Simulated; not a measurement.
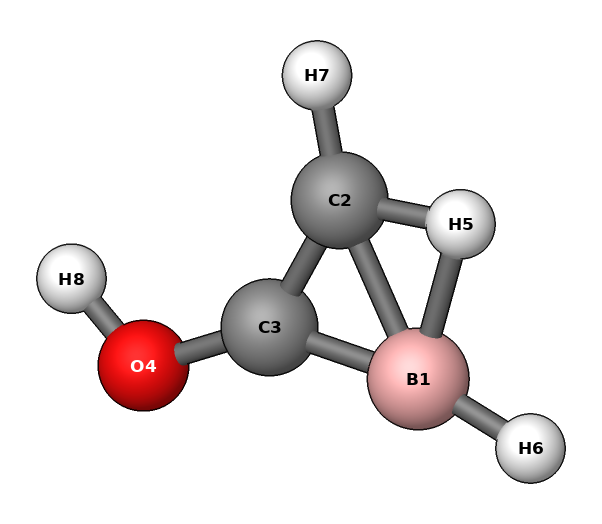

The questions are on Mulliken charges. The species has charge +1 and is a spin singlet. Computed geometry: PBE0-D4/def2-TZVP optimisation. No frequency run is at hand to confirm it as a minimum. Properties computed with RKS PBE0-D4/def2-TZVP.

Which atom carries the highest charge (most positive or least negative)?

H8 (0.38 e).

And the lowest?

O4 (−0.27 e).

Give the Mulliken charges atom by atom.

```csv
atom,value (e)
B1,0.01
C2,−0.14
C3,0.26
O4,−0.27
H5,0.30
H6,0.20
H7,0.26
H8,0.38
```

Mulliken values depend strongly on the basis set and can even reverse the polarity of a bond.

Cost: the PBE0-D4/def2-TZVP run behind this (8 atoms in its input) needed 13 s of wall time on 2 threads of Intel Xeon at 2.6 GHz. The host was shared, and the program was a development build.
